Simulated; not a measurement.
# Bi: what a guessed cell relaxes into, part 2 of 2

Where does this trial cell of Bi go when cell and atoms are let free?

DFT PBE, scalar-relativistic, plane waves, PAW.

**4. Relaxation on the finer mesh**

The end of the coarse run is made exact in the group found at a tolerance of 0.06 Å and reduced to its primitive cell.

Input file input.yaml:

```yaml
crystal:
  lattice:
    - [0.0, 3.832886803, 3.832886803]
    - [3.832886803, 0.0, 3.832886803]
    - [3.832886803, 3.832886803, 0.0]
  atoms:
    - { symbol: Bi, position: [0.25, 0.25, 0.25] }
    - { symbol: Bi, position: [0.75, 0.75, 0.75] }
    - { symbol: Bi, position: [0.5, 0.5, 0.5] }
basis:
  ecutwfc: 420
kpoints:
  mp_grid: { grid: [10, 10, 10] }
hamiltonian:
  xc: pbe
scf:
  occupations: { method: gaussian, width: 0.1 }
output:
  forces: true
  stress: true
  eigenvalues: true
  write_density: true
  write_potential: true
  elf: true
  volumetric_format: npy
relax:
  adjacent_minimum: "off"
  f_tol: 0.01
  max_steps: 80
  cell: { stress_tol: 0.05 }
```

Run with:

```
dft run input.yaml --threads 1 --pin off --max-ram 2560MiB --backend cpu --events-out ev --progress --plain --runs-dir out
```

Standard output:

```text
Warning: RAYON_NUM_THREADS=1 ignored (pool sized by the plan → 1); use --threads N
Engine: dft, x86_64-unknown-linux-gnu
Pseudopotentials: kind: paw
Pseudopotential: Bi, paw, valence charge 15, recommended cutoff 420 eV (normal), Bi.paw
Functional definition: PBE
  parameter kappa = 0.804
  parameter beta = 0.06672455060314922
  exchange = pbe_x(kappa = kappa, mu = beta*pi^2/3)
  correlation = pbe_c(beta = beta)
Crystal: 3 atoms, lattice volume = 112.618 Å³
Basis set: ecut = 420 eV, 2229 PW (Γ), exchange–correlation on 80×80×80 points (8 copies of the dense FFT grid, shifted against one another)
Bands: 27, of which v1, the nominal top of the filled ones, is band 23 counted from 1 (22 counted from 0)
Symmetry: 48 space group operations
Space group: Fm-3m (ITA 225), of the structure as read, at distance tolerance 4.8e-5 Å
k-points: 47 of 1000
Non-local potential: Bi, projectors of the file, l = 0: 2, l = 1: 2, l = 2: 2, l = 3: 2
PAW form: soft (Blöchl's): semilocal exchange-correlation on the pseudo side does not see the compensation charge
PAW one-centre angular grid: Bi, 590 points (default); XC on 64 Gauss nodes
Initial density: superposition of atomic densities (neutral atoms: chi_scale 0, normalization atom), corrected by the library's trained network
Initial wavefunctions: pseudopotential atomic-orbital guess
Functional: x = pbe(κ = 0.804, μ = 0.2195149727645171), c = pbe(β = 0.06672455060314922)
SCF iter   1: F=—  HF=-37188.968115 eV  |F-HF|=—  |Δ(HF+E_count)|=         —  Δρ=6.83e-4  dr2=4.76e-4  ethr=1.77e-3  ⟨swp⟩=6.3  Hψ=5890  notcnv=0
preconditioner: auto → LDOS  [metal: Δε(μ)=0.013 eV  Ē_g=19.132 eV  σ=0.100 eV  W_gap=0.07  n_scr=26 (ndim 8)  ℏωp=23.5 eV  f_vac=0.060  D(μ)=1.47/eV (n_scr^D=8)  β→1.0]
SCF iter   2: F=—  HF=-37188.967583 eV  |F-HF|=—  |Δ(HF+E_count)|=   5.32e-4  Δρ=5.61e-4  dr2=2.55e-4  ethr=1.06e-6  ⟨swp⟩=2.9  Hψ=2829  notcnv=0
SCF iter   3: F=—  HF=-37188.967453 eV  |F-HF|=—  |Δ(HF+E_count)|=   1.30e-4  Δρ=9.28e-5  dr2=4.11e-6  ethr=5.68e-7  ⟨swp⟩=2.0  Hψ=2316  notcnv=0
SCF iter   4: F=—  HF=-37188.967472 eV  |F-HF|=—  |Δ(HF+E_count)|=   1.94e-5  Δρ=2.88e-5  dr2=6.11e-7  ethr=9.12e-9  ⟨swp⟩=2.0  Hψ=2324  notcnv=0
iter 5 did not close the SCF: its close was put off for the readings that it lacked (scf_convergence_deferred on its scf_iter line)
SCF iter   5: F=-37188.967472 eV  HF=-37188.967472 eV  |F-HF|=1.89e-8  |Δ(HF+E_count)|=   2.77e-7  Δρ=4.70e-6  dr2=2.09e-8  ethr=1.36e-9  ⟨swp⟩=2.0  Hψ=2291  notcnv=0
SCF iter   6: F=-37188.967472 eV  HF=-37188.967472 eV  |F-HF|=2.69e-9  |Δ(HF+E_count)|=   7.07e-9  Δρ=2.18e-6  dr2=3.24e-9  ethr=4.63e-11  ⟨swp⟩=7.5  Hψ=8710  notcnv=0
SCF 1 converged in 6 iterations: F = -37188.967472 eV  dr2 = 3.24e-9
relax step   1: F+E_penalty+E_count = -37188.96747219 eV  Δ(F+E_penalty+E_count) = +0.000e0 eV  max|allowed force component| = 4.626e-18 eV/Å  Δτ_max = 0.0000 Å  P = +0.130 GPa  Ω = 112.618 Å³  (6 SCF iters, dr2 threshold 1.00e-7 eV, accepted)
Crystal: 3 atoms, lattice volume = 113.059 Å³
Initial density: handed on by an earlier stage of this run
Initial wavefunctions: those handed on with the density
iter 1 solved again at ethr=3.22e-8 eV; its pass at ethr=3.10e-3 eV (dr2=1.45e-5 eV) is discarded
SCF iter   1: F=—  HF=-37188.967538 eV  |F-HF|=—  |Δ(HF+E_count)|=         —  Δρ=3.63e-5  dr2=2.26e-6  ethr=3.22e-8  ⟨swp⟩=3.4  Hψ=7067  notcnv=0
preconditioner: auto → LDOS  [metal: Δε(μ)=0.009 eV  Ē_g=19.109 eV  σ=0.100 eV  W_gap=0.05  n_scr=26 (ndim 8)  ℏωp=23.4 eV  f_vac=0.061  D(μ)=1.47/eV (n_scr^D=8)  β→1.0]
SCF iter   2: F=—  HF=-37188.967539 eV  |F-HF|=—  |Δ(HF+E_count)|=   5.04e-7  Δρ=6.69e-6  dr2=8.45e-8  ethr=5.03e-9  ⟨swp⟩=2.0  Hψ=1577  notcnv=0
SCF iter   3: F=-37188.967539 eV  HF=-37188.967539 eV  |F-HF|=3.41e-9  |Δ(HF+E_count)|=   9.60e-9  Δρ=2.17e-6  dr2=4.64e-9  ethr=9.42e-11  ⟨swp⟩=10.6  Hψ=9490  notcnv=0
SCF 2 converged in 3 iterations: F = -37188.967539 eV  dr2 = 4.64e-9
relax step   2: F+E_penalty+E_count = -37188.96753885 eV  Δ(F+E_penalty+E_count) = -6.666e-5 eV  max|allowed force component| = 1.850e-16 eV/Å  Δτ_max = 0.0000 Å  P = -0.026 GPa  Ω = 113.059 Å³  energy of the carried Pulay correction = -7.587e-5 eV  (3 SCF iters, dr2 threshold 4.24e-8 eV, accepted)
Initial wavefunctions: pseudopotential atomic-orbital guess (no wavefunctions were taken with the density)
iter 1 solved again at ethr=4.81e-8 eV; its pass at ethr=3.10e-3 eV (dr2=2.16e-5 eV) is discarded
SCF iter   1: F=—  HF=-37188.967596 eV  |F-HF|=—  |Δ(HF+E_count)|=         —  Δρ=4.53e-6  dr2=6.37e-9  ethr=4.81e-8  ⟨swp⟩=3.8  Hψ=9868  notcnv=0
SCF iter   2: F=—  HF=-37188.967611 eV  |F-HF|=—  |Δ(HF+E_count)|=   1.47e-5  Δρ=9.54e-7  dr2=1.12e-9  ethr=1.42e-11  ⟨swp⟩=3.3  Hψ=3179  notcnv=0
SCF iter   3: F=—  HF=-37188.967611 eV  |F-HF|=—  |Δ(HF+E_count)|=  4.66e-10  Δρ=2.97e-7  dr2=1.04e-10  ethr=2.48e-12  ⟨swp⟩=2.0  Hψ=2332  notcnv=0
SCF iter   4: F=-37188.967611 eV  HF=-37188.967611 eV  |F-HF|=1.46e-11  |Δ(HF+E_count)|=  8.73e-11  Δρ=6.79e-8  dr2=4.87e-12  ethr=1.00e-12  ⟨swp⟩=7.6  Hψ=6811  notcnv=0
SCF 3 converged in 4 iterations: F = -37188.967611 eV  dr2 = 4.87e-12
relax step   3: F+E_penalty+E_count = -37188.96761051 eV  Δ(F+E_penalty+E_count) = -7.166e-5 eV  max|allowed force component| = 1.897e-16 eV/Å  Δτ_max = 0.0000 Å  P = -0.026 GPa  Ω = 113.059 Å³  stress off target by 2.62e-2 GPa  SCF on the basis re-selected at this cell (its energy is not comparable with the rows above)  (4 SCF iters)
basis re-selected at this cell: Δ(F+E_penalty+E_count) = -7.166e-5 eV, ΔP = -0.000 GPa vs the last step (what re-selecting the basis moved, of the pressure what is left beyond the Pulay correction that the steps carried, after the strain that the cell walked since its last selection, with what the two solves' SCF thresholds leave and, on support functions, any second-order correction that the steps lacked; it is no measure of the basis error at this ecutwfc). This SCF's stress stands 2.62e-2 GPa from its target on what of the cell is left free (relax.cell.stress_tol is 5.00e-2 GPa) and its largest allowed force component is 1.90e-16 eV/Å (relax.f_tol is 1.00e-2 eV/Å): within both
SCF converged after 4 iterations
Free energy (F): -37188.967611 eV
Harris-Foulkes:  -37188.967611 eV  (|F-HF|=1.46e-11)
Internal energy: -37188.960244 eV  (E = F + TS)
E sigma→0 (E₀):  -37188.963927 eV
Entropy (-TS):   -0.007366 eV (-2.455 meV/atom)
Fermi energy:    8.893897 eV
--- Per-component energies (eV) ---
  E_band       = -368.002497
  E_kinetic    = 904.747852
  E_local      = -4919.371173  (includes V_loc(G=0)·N_el)
  E_nonlocal   = 1679.136593
  E_hartree    = 1628.200461
  E_xc         = -453.220538
  E_vxc        = -431.704454  (∫ρ·V_xc dr)
  E_paw        = -31988.599443  (= ΣΔE_a)
  E_vpaw       = -857.210856  (= ΣTr[D̂ρ^β])
  E_aug_tail   = -0.001303  (compensation charges beyond the density's cutoff)
  E_ewald      = -4039.852692
  E_smearing   = -0.007366  (= −TS)
  E_closure    = 0.000000  (closes the sum)
  Σ components = -37188.967611   (vs F -37188.967611, Δ=0.00e0)
--- Forces (eV/Å), atoms counted from 1 ---
  atom   1  Bi     0.00000000     0.00000000     0.00000000
  atom   2  Bi    -0.00000000    -0.00000000    -0.00000000
  atom   3  Bi     0.00000000    -0.00000000     0.00000000
  max |Σ_I F_I| component: 1.39e-17 eV/Å
--- Stress (GPa, compression-positive) ---
       -0.026249      -0.000000      -0.000000
       -0.000000      -0.026249      -0.000000
       -0.000000      -0.000000      -0.026249
  P = ⅓ Tr σ = -0.0262 GPa (-0.262 kbar)
--- Band table (eV; the first three rows and the last of 47) ---
  k-point 0: bands = ["-14.0684", "-14.0684", "-14.0684", "-14.0488", "-14.0488", "-13.9307", "-13.9307", "-13.9307", "-13.9019", "-13.9019", "-13.8594", "-13.8594", "-13.8470", "-13.8470", "-13.8470", "-4.0659", "-0.5811", "0.4955", "7.1021", "7.1021", "7.1021", "7.1086", "7.1086", "7.1086", "10.8481", "10.8481", "10.8481"]
  k-point 1: bands = ["-14.0703", "-14.0703", "-14.0686", "-14.0464", "-14.0464", "-13.9294", "-13.9294", "-13.9266", "-13.9019", "-13.9019", "-13.8624", "-13.8624", "-13.8513", "-13.8457", "-13.8457", "-4.0017", "-0.6403", "0.3829", "6.4980", "6.7246", "6.7246", "7.4909", "7.4909", "8.0382", "10.6662", "10.7966", "10.7966"]
  k-point 2: bands = ["-14.0752", "-14.0752", "-14.0681", "-14.0395", "-14.0395", "-13.9257", "-13.9257", "-13.9167", "-13.9022", "-13.9022", "-13.8693", "-13.8693", "-13.8625", "-13.8436", "-13.8436", "-3.8127", "-0.8274", "0.1004", "6.2771", "6.4058", "6.4058", "7.7823", "7.7823", "9.0197", "10.5330", "10.8020", "10.8020"]
  k-point 46: bands = ["-14.0933", "-14.0800", "-14.0640", "-14.0210", "-14.0094", "-13.9306", "-13.9212", "-13.9211", "-13.9070", "-13.9024", "-13.8846", "-13.8766", "-13.8687", "-13.8505", "-13.8268", "-2.0620", "-1.8776", "-1.6024", "4.5580", "5.9733", "7.1874", "7.5230", "10.6290", "10.8264", "11.1068", "11.6574", "11.9309"]
--- Relaxed structure (2 steps of the walk, 2 accepted, 1 SCFs on fresh bases) ---
  F+E_penalty+E_count = -37188.96761051 eV   max|allowed force component| = 1.897e-16 eV/Å   (the final SCF, on the basis selected at the relaxed cell)
  cell:  # Å, volume = 113.0588 Å³
    - [1.1464587074015077e-34, 3.837880763208267, 3.837880763208267]
    - [3.837880763208267, 1.6559959106910668e-34, 3.837880763208267]
    - [3.837880763208267, 3.837880763208267, -1.2738430082238974e-35]
  atoms:
    - { symbol: Bi, position: [0.24999999999999997, 0.24999999999999997, 0.24999999999999997] }
    - { symbol: Bi, position: [0.7499999999999999, 0.7499999999999999, 0.7499999999999999] }
    - { symbol: Bi, position: [0.49999999999999994, 0.49999999999999994, 0.49999999999999994] }
```

Wall time 43 s (1 thread of Intel Xeon at 2.50GHz (Skylake/Cascade Lake), shared host); peak memory 0.46 GiB.

The steps of the relaxation:

| step | energy from step 1 (eV/cell) | largest force component (eV/Å) | pressure (GPa) | volume (Å³) |
| --- | --- | --- | --- | --- |
| 1 | 0.0000 | 0.0000 | 0.13 | 112.62 |
| 2 | -0.0001 | 0.0000 | -0.03 | 113.06 |
| 3 | -0.0001 | 0.0000 | -0.03 | 113.06 |

Step 1 is the start. Step 3 repeats the geometry before it on a plane-wave basis chosen anew for that cell, so its energy need not be comparable with the rows above.

Lengths and angles in the start's conventional setting:

|  | before | after | change |
| --- | --- | --- | --- |
| a (Å) | 7.666 | 7.676 | +0.1 % |
| b (Å) | 7.666 | 7.676 | +0.1 % |
| c (Å) | 7.666 | 7.676 | +0.1 % |
| volume (Å³/atom) | 37.54 | 37.69 | +0.4 % |
| shortest distance (Å) | 3.319 | 3.324 | +0.1 % |
| space group (0.01 Å) | Fm-3m | Fm-3m | same |

Forces and stress were held to the start's 48 operations: a distortion of lower symmetry was not tested.

Axes a, b and c in the maps are those of this run's conventional cell (a, b, c = 7.676, 7.676, 7.676 Å).

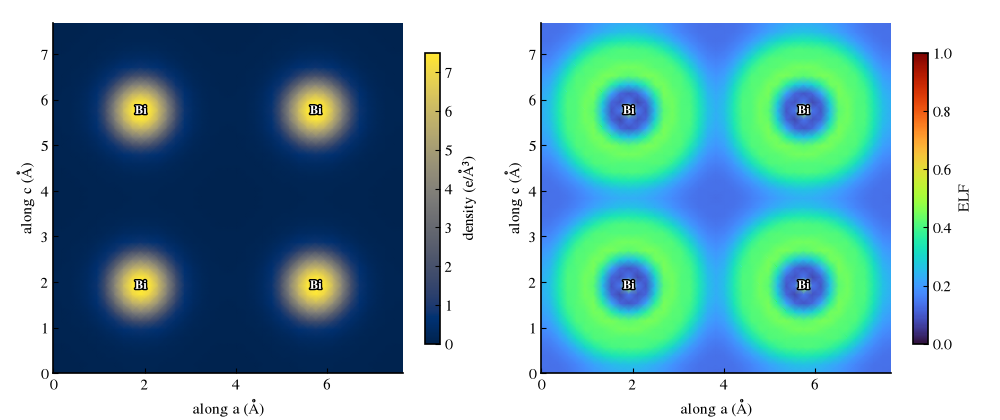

Density (left) and ELF (right) in a lattice plane of the grid's cell (edges 7.68 and 7.68 Å, at 0.250 of the third edge), which holds Bi. Only atoms in the plane are labelled. Both are smooth fields of the valence electrons: close to the nuclei they are not physical.

**5. Outcome**

This closing draws on all 2 parts. Changes of volume or cell count from the first structure of part 1.

```
                              quantity                                                                      value
symmetry at the end (tolerance 0.05 Å)                                                space group Fm-3m (No. 225)
                     conventional cell  a = 7.676 Å, b = 7.676 Å, c = 7.676 Å, α = 90.00°, β = 90.00°, γ = 90.00°
                                volume                                                              37.69 Å³/atom
        energy over the standard state                                                              +0.23 eV/atom
                       gap on the mesh                                                               none (metal)
```

In words: The space group Fm-3m (No. 225) is kept, and the volume per atom grows by 15.8 % from the first guess. It lies above the element's standard state, so it is metastable at best. No finished test with a distortion of lower symmetry is shown, so the end may be a saddle point. The runs treat Bi without spin-orbit coupling.
